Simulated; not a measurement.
Al₃₂As₃₂N: single-point calculation (part 1 of 2)

The run: single-point calculation of Al₃₂As₃₂N (defect cell, 65 atoms in the cell). Method and program: DFT, HSE06, PAW, plane waves (unnamed code).

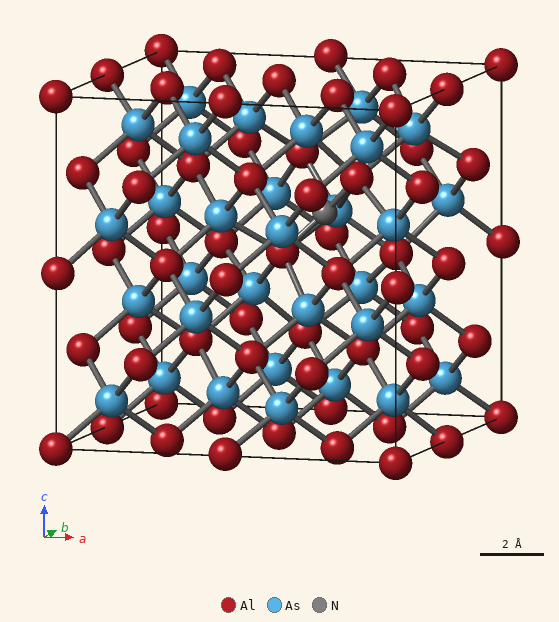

The structure as given in the input (ball-and-stick view of the cell of the calculation, seen slightly off an axis). An atom can appear more than once, as a periodic image.

**Key numbers**

- outcome: converged
- electrons treated: 581
- free energy: −173064.2905 eV
- Fermi energy: 6.681 eV
- net moment of the cell: 1.00 μB
- largest force (length of the vector): 0.421 eV/Å
- hardware: 1 × NVIDIA H100 80GB HBM3, 4 threads of AMD EPYC, 65 GiB of memory available, shared host
- wall time: 1.7 min (CPU time 3.7 min)
- peak memory: 4.2 GiB

**Notes**

The program warns: the state was not tested for a lower one. The k-point mesh is coarse for a cell of this size, so the results may not be converged.

**Input file**
```yaml
crystal:
  lattice:
    - [11.348197, 0.000000, 0.000000]
    - [0.000000, 11.348197, 0.000000]
    - [0.000000, 0.000000, 11.348197]
  atoms:
    - { symbol: Al, position: [0.999581, 0.997821, 0.999838] }
    - { symbol: Al, position: [0.004730, 0.000276, 0.497839] }
    - { symbol: Al, position: [0.994381, 0.501445, 0.994675] }
    - { symbol: Al, position: [0.999728, 0.499590, 0.501000] }
    - { symbol: Al, position: [0.497510, 0.000315, 0.005109] }
    - { symbol: Al, position: [0.499246, 0.004695, 0.499539] }
    - { symbol: Al, position: [0.500709, 0.499574, 0.999958] }
    - { symbol: Al, position: [0.516899, 0.480290, 0.517216], spin: 0.333 }
    - { symbol: Al, position: [0.248162, 0.251284, 0.001496] }
    - { symbol: Al, position: [0.247562, 0.249418, 0.498103] }
    - { symbol: Al, position: [0.248285, 0.747961, 0.000347] }
    - { symbol: Al, position: [0.253955, 0.747323, 0.500971] }
    - { symbol: Al, position: [0.750171, 0.249492, 0.000575] }
    - { symbol: Al, position: [0.753398, 0.246105, 0.495837] }
    - { symbol: Al, position: [0.749302, 0.746302, 0.995816] }
    - { symbol: Al, position: [0.761577, 0.770437, 0.484685] }
    - { symbol: Al, position: [0.248977, 0.997746, 0.249237] }
    - { symbol: Al, position: [0.242558, 0.003095, 0.751917] }
    - { symbol: Al, position: [0.254911, 0.502833, 0.255190] }
    - { symbol: Al, position: [0.248771, 0.499134, 0.748588] }
    - { symbol: Al, position: [0.751595, 0.003034, 0.242924] }
    - { symbol: Al, position: [0.749396, 0.003292, 0.749709] }
    - { symbol: Al, position: [0.748295, 0.499155, 0.248996] }
    - { symbol: Al, position: [0.734645, 0.482658, 0.735058] }
    - { symbol: Al, position: [0.001197, 0.251295, 0.248463] }
    - { symbol: Al, position: [0.000236, 0.249560, 0.750468] }
    - { symbol: Al, position: [0.000152, 0.747982, 0.248480] }
    - { symbol: Al, position: [0.995495, 0.746262, 0.749578] }
    - { symbol: Al, position: [0.497816, 0.249463, 0.247879] }
    - { symbol: Al, position: [0.495546, 0.246096, 0.753689] }
    - { symbol: Al, position: [0.500686, 0.747263, 0.254314] }
    - { symbol: Al, position: [0.484486, 0.770655, 0.761788] }
    - { symbol: As, position: [0.124335, 0.123797, 0.124643] }
    - { symbol: As, position: [0.123395, 0.127238, 0.624375] }
    - { symbol: As, position: [0.124479, 0.621863, 0.124690] }
    - { symbol: As, position: [0.124667, 0.625484, 0.624826] }
    - { symbol: As, position: [0.624102, 0.127223, 0.123781] }
    - { symbol: As, position: [0.624749, 0.127606, 0.625036] }
    - { symbol: As, position: [0.624508, 0.625498, 0.124915] }
    - { symbol: As, position: [0.609605, 0.688905, 0.609879], spin: 0.333 }
    - { symbol: As, position: [0.373937, 0.377067, 0.125225] }
    - { symbol: As, position: [0.370264, 0.368614, 0.627300] }
    - { symbol: As, position: [0.374336, 0.870550, 0.127344] }
    - { symbol: As, position: [0.367349, 0.885380, 0.624003] }
    - { symbol: As, position: [0.874992, 0.375998, 0.124344] }
    - { symbol: As, position: [0.877834, 0.369460, 0.622243] }
    - { symbol: As, position: [0.874271, 0.871380, 0.122298] }
    - { symbol: As, position: [0.879575, 0.881416, 0.626213] }
    - { symbol: As, position: [0.372658, 0.125292, 0.372949] }
    - { symbol: As, position: [0.370904, 0.122070, 0.878981] }
    - { symbol: As, position: [0.388949, 0.618669, 0.389324] }
    - { symbol: As, position: [0.374602, 0.623817, 0.874260] }
    - { symbol: As, position: [0.878682, 0.122064, 0.371194] }
    - { symbol: As, position: [0.875911, 0.125069, 0.876199] }
    - { symbol: As, position: [0.874120, 0.623758, 0.374739] }
    - { symbol: As, position: [0.861737, 0.617273, 0.862061] }
    - { symbol: As, position: [0.124954, 0.377058, 0.374226] }
    - { symbol: As, position: [0.124054, 0.376015, 0.875288] }
    - { symbol: As, position: [0.127018, 0.870618, 0.374595] }
    - { symbol: As, position: [0.122003, 0.871340, 0.874528] }
    - { symbol: As, position: [0.627067, 0.368683, 0.370562] }
    - { symbol: As, position: [0.621970, 0.369361, 0.878185] }
    - { symbol: As, position: [0.623725, 0.885282, 0.367737] }
    - { symbol: As, position: [0.625917, 0.881501, 0.879974] }
    - { symbol: N, position: [0.626187, 0.529615, 0.626792], spin: 0.333 }
  symmetry: { detect: false }
kpoints:
  mp_grid: { grid: [1, 1, 1], shift: [0.25, 0.25, 0.25] }
hamiltonian:
  xc: hse06
magnetization:
  spin_polarized: true
scf:
  occupations: { method: fermi_dirac, width: 0.01 }
output:
  forces: true
  eigenvalues: true
  populations: true
  eigenstates: { kpoints: [[0.25, 0.25, 0.25]], e_range: [-6.0, 6.0], localisation: true }
```

Command:
```bash
dft run in.yaml --threads 4 --pin off --max-ram 61750MiB --runs-dir r --events-out ev --progress --plain --backend cuda --devices 0, --max-vram 37GiB
```

**Log**
```
Pseudopotentials: kind: paw
Functional definition: HSE06
  parameter a = 0.25
  parameter omega = 0.11/bohr
  exchange = pbe_x - a*pbe_x_sr(omega) + a*exact_x_sr(omega)
  correlation = pbe_c
Crystal: 65 atoms, lattice volume = 1461.439 Å³
Basis set: ecut = 420 eV, 28425 PW (Γ), exchange–correlation on 160×160×160 points (8 copies of the dense FFT grid, shifted against one another)
Bands: 356, of which v1, the nominal top of the filled ones, is band 291 counted from 1 (290 counted from 0)
Symmetry: 1 space group operations
k-points: 1
Non-local potential: Al, projectors of the file, l = 0: 2, l = 1: 2, l = 2: 1
Non-local potential: As, projectors of the file, l = 0: 2, l = 1: 2, l = 2: 3, l = 3: 1
Non-local potential: N, projectors of the file, l = 0: 2, l = 1: 2, l = 2: 1
PAW form: soft (Blöchl's): semilocal exchange-correlation on the pseudo side does not see the compensation charge
PAW frozen core: Al, regenerated for the run's functional, and the local potential with it (the file was generated under x = pbe(κ = 0.804, μ = 0.2195149727645171), c = pbe(β = 0.06672455060314922))
PAW frozen core: As, regenerated for the run's functional, and the local potential with it (the file was generated under x = pbe(κ = 0.804, μ = 0.2195149727645171), c = pbe(β = 0.06672455060314922))
PAW frozen core: N, regenerated for the run's functional, and the local potential with it (the file was generated under x = pbe(κ = 0.804, μ = 0.2195149727645171), c = pbe(β = 0.06672455060314922))
PAW one-centre angular grid: Al, 110 points (default); XC on 64 Gauss nodes
PAW one-centre angular grid: As, 590 points (default); XC on 64 Gauss nodes
PAW one-centre angular grid: N, 110 points (default); XC on 64 Gauss nodes
Initial density: superposition of atomic densities (chi_scale 0.1, normalization cell, long waves kept (reshape's long-wave potential 0.39 eV rms))
Starting moments: Σ|m| = 0.999 μB on 3 of 65 sites
Initial wavefunctions: pseudopotential atomic-orbital guess
Functional: x = pbe(κ = 0.804, μ = 0.2195149727645171), c = pbe(β = 0.06672455060314922), warm-up for x = pbe(κ = 0.804, μ = 0.2195149727645171) + 0.25 (exact − pbe) at short range (hse, ω = 0.20786987370883472 Å⁻¹), c = pbe(β = 0.06672455060314922); HSE06 as pw.x's `hse` composes it (authors' and Libxc's form: `xc: wpbeh`)
iter 1 solved again at ethr=6.29e-3 eV; its pass at ethr=1.00e-1 eV (dr2=3.66e1 eV) is discarded
SCF iter   1: F=—  HF=-173017.679034 eV  |F-HF|=—  |Δ(HF+E_count)|=         —  Δρ=2.01e-2 (↑2.00e-2 ↓2.01e-2)  dr2=3.67e1  dr2_m=1.95e-1  M=0.990 μB ∫|m|=1.041 μB  β_m=0.30  ethr=6.29e-3  ⟨swp⟩=10.0  Hψ=4037  notcnv=0
preconditioner: auto → none  [insulator: Δε(μ)=0.106 eV  Ē_g=8.691 eV  σ=0.010 eV  W_gap=0.99  n_scr=304 (ndim 8)  ℏωp=15.7 eV  f_vac=0.000  D(μ)=0.97/eV (n_scr^D=0)]
SCF iter   2: F=—  HF=-173010.962513 eV  |F-HF|=—  |Δ(HF+E_count)|=    6.72e0  Δρ=1.28e-2 (↑1.27e-2 ↓1.28e-2)  dr2=1.13e1  dr2_m=1.02e-1  M=1.000 μB ∫|m|=1.043 μB  β_m=0.30  ethr=6.29e-3  ⟨swp⟩=4.0  Hψ=1753  notcnv=0
SCF iter   3: F=—  HF=-173009.715708 eV  |F-HF|=—  |Δ(HF+E_count)|=    1.25e0  Δρ=7.87e-3 (↑7.87e-3 ↓7.67e-3)  dr2=4.12e0  dr2_m=5.48e-2  M=1.000 μB ∫|m|=1.056 μB  β_m=0.30  ethr=1.94e-3  ⟨swp⟩=6.0  Hψ=1848  notcnv=0
SCF iter   4: F=—  HF=-173009.267806 eV  |F-HF|=—  |Δ(HF+E_count)|=   4.48e-1  Δρ=3.80e-3 (↑3.80e-3 ↓3.75e-3)  dr2=5.44e-1  dr2_m=2.90e-2  M=1.000 μB ∫|m|=1.064 μB  β_m=0.30  ethr=7.09e-4  ⟨swp⟩=12.0  Hψ=1840  notcnv=0  defer=2
iter 5 solved again at ethr=9.30e-6 eV; its pass at ethr=9.37e-5 eV (dr2=5.40e-2 eV) is discarded
SCF iter   5: F=—  HF=-173009.249334 eV  |F-HF|=—  |Δ(HF+E_count)|=   1.85e-2  Δρ=1.58e-3 (↑1.57e-3 ↓1.58e-3)  dr2=5.59e-2  dr2_m=1.59e-2  M=1.000 μB ∫|m|=1.070 μB  β_m=0.30  ethr=9.30e-6  ⟨swp⟩=10.5  Hψ=3877  notcnv=0  defer=33
SCF iter   6: F=—  HF=-173009.255554 eV  |F-HF|=—  |Δ(HF+E_count)|=   6.22e-3  Δρ=8.90e-4 (↑8.90e-4 ↓8.89e-4)  dr2=5.66e-3  dr2_m=8.69e-3  M=1.000 μB ∫|m|=1.076 μB  β_m=0.30  ethr=9.30e-6  ⟨swp⟩=10.5  Hψ=1814  notcnv=0  defer=16
SCF iter   7: F=—  HF=-173009.260323 eV  |F-HF|=—  |Δ(HF+E_count)|=   4.77e-3  Δρ=6.41e-4 (↑6.24e-4 ↓6.41e-4)  dr2=1.67e-3  dr2_m=4.87e-3  M=1.000 μB ∫|m|=1.082 μB  β_m=0.30  ethr=9.75e-7  ⟨swp⟩=6.5  Hψ=2346  notcnv=0  defer=19
SCF iter   8: F=—  HF=-173009.263112 eV  |F-HF|=—  |Δ(HF+E_count)|=   2.79e-3  Δρ=4.72e-4 (↑4.55e-4 ↓4.72e-4)  dr2=5.23e-4  dr2_m=2.73e-3  M=1.000 μB ∫|m|=1.087 μB  β_m=0.30  ethr=2.87e-7  ⟨swp⟩=6.5  Hψ=1611  notcnv=0  defer=13
Mixer restart at iter 8: flushing history
spin-set hold released at iteration 8 (site moments contracting): the magnetisation degrees of freedom join the quasi-Newton model from the next iteration; the mixer history was flushed
SCF iter   9: F=—  HF=-173009.264917 eV  |F-HF|=—  |Δ(HF+E_count)|=   1.81e-3  Δρ=3.52e-4 (↑3.42e-4 ↓3.52e-4)  dr2=2.33e-4  dr2_m=1.54e-3  M=1.000 μB ∫|m|=1.091 μB  β_m=0.63  ethr=9.01e-8  ⟨swp⟩=7.0  Hψ=1590  notcnv=0  defer=9
SCF iter  10: F=—  HF=-173009.269304 eV  |F-HF|=—  |Δ(HF+E_count)|=   4.39e-3  Δρ=1.62e-4 (↑1.36e-4 ↓1.62e-4)  dr2=1.12e-2  dr2_m=1.13e-4  M=1.000 μB ∫|m|=1.103 μB  β_m=0.34  ethr=4.01e-8  ⟨swp⟩=9.0  Hψ=2615  notcnv=0  defer=2  recentre
SCF iter  11: F=—  HF=-173009.267440 eV  |F-HF|=—  |Δ(HF+E_count)|=   1.86e-3  Δρ=9.13e-5 (↑8.76e-5 ↓9.13e-5)  dr2=2.21e-5  dr2_m=1.05e-4  M=1.000 μB ∫|m|=1.103 μB  β_m=0.48  ethr=4.01e-8  ⟨swp⟩=8.5  Hψ=2492  notcnv=0  defer=1
SCF iter  12: F=-173009.267665 eV  HF=-173009.267670 eV  |F-HF|=5.46e-6  |Δ(HF+E_count)|=   2.31e-4  Δρ=2.55e-5 (↑2.55e-5 ↓2.39e-5)  dr2=1.94e-5  dr2_m=7.29e-6  M=1.000 μB ∫|m|=1.107 μB  ethr=3.81e-9  ⟨swp⟩=6.0  Hψ=1906  notcnv=0  defer=1
SCF 1 stopped early in 12 iterations: F = -173009.267665 eV  dr2 = 1.94e-5
  greatest PAW one-centre occupation: 0.999 electrons in one spin orbital (limit 2), on the As atom at site 39 (counted from 0), in its partial waves of l = 2
Initial density: handed on by an earlier stage of this run
Starting moments: Σ|m| = 0.999 μB on 3 of 65 sites; this step starts from the density that it was given
Initial wavefunctions: those handed on with the density
Functional: x = pbe(κ = 0.804, μ = 0.2195149727645171) + 0.25 (exact − pbe) at short range (hse, ω = 0.20786987370883472 Å⁻¹), c = pbe(β = 0.06672455060314922); HSE06 as pw.x's `hse` composes it (authors' and Libxc's form: `xc: wpbeh`)
Exchange kernel: α = 0.2500, screened, ω = 0.2079 Å⁻¹, Wigner–Seitz truncation, v(0) = 960.1209 eV·Å³, q-mesh 1×1×1, nearest image of the exchange supercell L = 11.35 Å, pair-density grid 60×60×60, without the augmentation charges, whose exchange is taken in its separable form (sized by the pseudopotential files, 80×80×80 at the most)
Frozen-core exchange: fock
SCF iter   1: F=—  HF=-173064.388189 eV  |F-HF|=—  |Δ(HF+E_count)|=         —  Δρ=2.20e-3 (↑2.15e-3 ↓2.20e-3)  dr2=1.84e-1  dr2_m=9.87e-4  M=1.000 μB ∫|m|=1.149 μB  β_m=0.30  ethr=3.33e-8  ⟨swp⟩=16.0  Hψ=4860  notcnv=0
preconditioner: auto → none  [insulator: Δε(μ)=1.310 eV  Ē_g=9.610 eV  σ=0.010 eV  W_gap=1.00  n_scr=304 (ndim 8)  ℏωp=15.6 eV  f_vac=0.005  D(μ)=0.00/eV (n_scr^D=0)]
SCF iter   2: F=—  HF=-173064.342124 eV  |F-HF|=—  |Δ(HF+E_count)|=   4.61e-2  Δρ=1.65e-3 (↑1.61e-3 ↓1.65e-3)  dr2=6.76e-2  dr2_m=8.53e-4  M=1.000 μB ∫|m|=1.153 μB  β_m=0.45  ethr=3.33e-8  ⟨swp⟩=7.0  Hψ=3278  notcnv=0
SCF iter   3: F=—  HF=-173064.292798 eV  |F-HF|=—  |Δ(HF+E_count)|=   4.93e-2  Δρ=5.99e-4 (↑5.94e-4 ↓5.99e-4)  dr2=1.55e-2  dr2_m=1.91e-4  M=1.000 μB ∫|m|=1.159 μB  β_m=0.53  ethr=3.33e-8  ⟨swp⟩=6.0  Hψ=3224  notcnv=0
SCF iter   4: F=—  HF=-173064.287525 eV  |F-HF|=—  |Δ(HF+E_count)|=   5.27e-3  Δρ=2.94e-4 (↑2.89e-4 ↓2.94e-4)  dr2=1.12e-2  dr2_m=6.97e-5  M=1.000 μB ∫|m|=1.159 μB  β_m=0.48  ethr=3.33e-8  ⟨swp⟩=6.0  Hψ=3059  notcnv=0
SCF iter   5: F=—  HF=-173064.285862 eV  |F-HF|=—  |Δ(HF+E_count)|=   1.66e-3  Δρ=1.53e-4 (↑1.46e-4 ↓1.53e-4)  dr2=2.01e-3  dr2_m=2.70e-5  M=1.000 μB ∫|m|=1.160 μB  β_m=0.43  ethr=3.33e-8  ⟨swp⟩=5.0  Hψ=2760  notcnv=0
SCF iter   6: F=—  HF=-173064.284953 eV  |F-HF|=—  |Δ(HF+E_count)|=   9.09e-4  Δρ=4.05e-5 (↑4.05e-5 ↓4.04e-5)  dr2=1.16e-4  dr2_m=7.38e-6  M=1.000 μB ∫|m|=1.161 μB  β_m=0.57  ethr=3.33e-8  ⟨swp⟩=5.0  Hψ=2392  notcnv=0
SCF iter   7: F=-173064.284919 eV  HF=-173064.284935 eV  |F-HF|=1.66e-5  |Δ(HF+E_count)|=   1.73e-5  Δρ=1.61e-5 (↑1.61e-5 ↓1.50e-5)  dr2=2.26e-5  dr2_m=1.18e-6  M=1.000 μB ∫|m|=1.161 μB  ethr=1.98e-8  ⟨swp⟩=6.0  Hψ=1648  notcnv=0
SCF 2 stopped early in 7 iterations: F = -173064.284919 eV  dr2 = 2.26e-5
  Residual-converged pass: ⟨swp⟩=4.0  Hψ=1877  notcnv=0  max |occ|·‖R‖ = 6.5e-6 eV (tolerance 6.7e-6 eV)  dr2=2.34e-5  dr2_m=1.19e-6  dr2_onsite=1.19e-6  max |Δocc| = 0.0e0
hybrid outer 1: dexx = +1.760e-1 eV, tail = 7.77e-4 eV
SCF iter   1: F=—  HF=-173064.290505 eV  |F-HF|=—  |Δ(HF+E_count)|=         —  Δρ=2.02e-5 (↑1.92e-5 ↓2.02e-5)  dr2=1.19e-5  dr2_m=5.09e-7  M=1.000 μB ∫|m|=1.161 μB  β_m=0.30  ethr=6.69e-7  ⟨swp⟩=9.0  Hψ=1593  notcnv=0
preconditioner: auto → none  [insulator: Δε(μ)=1.450 eV  Ē_g=9.608 eV  σ=0.010 eV  W_gap=1.00  n_scr=304 (ndim 8)  ℏωp=15.6 eV  f_vac=0.006  D(μ)=0.00/eV (n_scr^D=0)]
SCF iter   2: F=—  HF=-173064.290523 eV  |F-HF|=—  |Δ(HF+E_count)|=   1.78e-5  Δρ=1.64e-5 (↑1.59e-5 ↓1.64e-5)  dr2=6.19e-6  dr2_m=2.97e-7  M=1.000 μB ∫|m|=1.161 μB  β_m=0.37  ethr=1.95e-9  ⟨swp⟩=5.5  Hψ=2596  notcnv=0
SCF iter   3: F=—  HF=-173064.290523 eV  |F-HF|=—  |Δ(HF+E_count)|=   2.08e-7  Δρ=9.14e-6 (↑8.97e-6 ↓9.14e-6)  dr2=1.75e-6  dr2_m=1.33e-7  M=1.000 μB ∫|m|=1.161 μB  β_m=0.54  ethr=1.05e-9  ⟨swp⟩=7.0  Hψ=1366  notcnv=0  defer=2
SCF iter   4: F=—  HF=-173064.290523 eV  |F-HF|=—  |Δ(HF+E_count)|=   6.09e-7  Δρ=4.05e-6 (↑3.76e-6 ↓4.05e-6)  dr2=2.05e-6  dr2_m=3.37e-8  M=1.000 μB ∫|m|=1.161 μB  β_m=0.44  ethr=2.98e-10  ⟨swp⟩=9.0  Hψ=1844  notcnv=0  defer=4
SCF iter   5: F=—  HF=-173064.290523 eV  |F-HF|=—  |Δ(HF+E_count)|=   3.93e-7  Δρ=1.60e-6 (↑1.59e-6 ↓1.60e-6)  dr2=9.90e-8  dr2_m=1.23e-8  M=1.000 μB ∫|m|=1.161 μB  β_m=0.54  ethr=2.98e-10  ⟨swp⟩=5.5  Hψ=1444  notcnv=0  defer=7
SCF iter   6: F=—  HF=-173064.290523 eV  |F-HF|=—  |Δ(HF+E_count)|=   2.68e-8  Δρ=7.45e-7 (↑7.23e-7 ↓7.45e-7)  dr2=2.15e-8  dr2_m=2.99e-9  M=1.000 μB ∫|m|=1.161 μB  β_m=0.52  ethr=1.65e-11  ⟨swp⟩=7.0  Hψ=2137  notcnv=0  defer=14
SCF iter   7: F=—  HF=-173064.290523 eV  |F-HF|=—  |Δ(HF+E_count)|=   3.20e-9  Δρ=3.38e-7 (↑3.21e-7 ↓3.38e-7)  dr2=8.92e-9  dr2_m=6.17e-10  M=1.000 μB ∫|m|=1.161 μB  β_m=0.49  ethr=3.45e-12  ⟨swp⟩=7.0  Hψ=1577  notcnv=0  defer=7
SCF iter   8: F=—  HF=-173064.290523 eV  |F-HF|=—  |Δ(HF+E_count)|=   1.78e-9  Δρ=1.80e-7 (↑1.66e-7 ↓1.80e-7)  dr2=1.36e-9  dr2_m=2.69e-10  M=1.000 μB ∫|m|=1.161 μB  β_m=0.53  ethr=2.79e-12 (applied; sched 1.47e-12)  ⟨swp⟩=5.5  Hψ=1395  notcnv=0  defer=19
SCF iter   9: F=-173064.290523 eV  HF=-173064.290523 eV  |F-HF|=2.62e-10  |Δ(HF+E_count)|=  1.16e-10  Δρ=8.67e-8 (↑7.97e-8 ↓8.67e-8)  dr2=4.30e-10  dr2_m=7.79e-11  M=1.000 μB ∫|m|=1.161 μB  ethr=2.61e-12 (applied; sched 1.00e-12)  ⟨swp⟩=3.5  Hψ=1299  notcnv=0
SCF 3 converged in 9 iterations: F = -173064.290523 eV  dr2 = 4.30e-10
  Residual-converged pass: ⟨swp⟩=3.0  Hψ=1715  notcnv=0  max |occ|·‖R‖ = 2.2e-7 eV (tolerance 2.7e-7 eV)  dr2=5.66e-10  dr2_m=8.41e-11  dr2_onsite=2.83e-11  max |Δocc| = 0.0e0
```
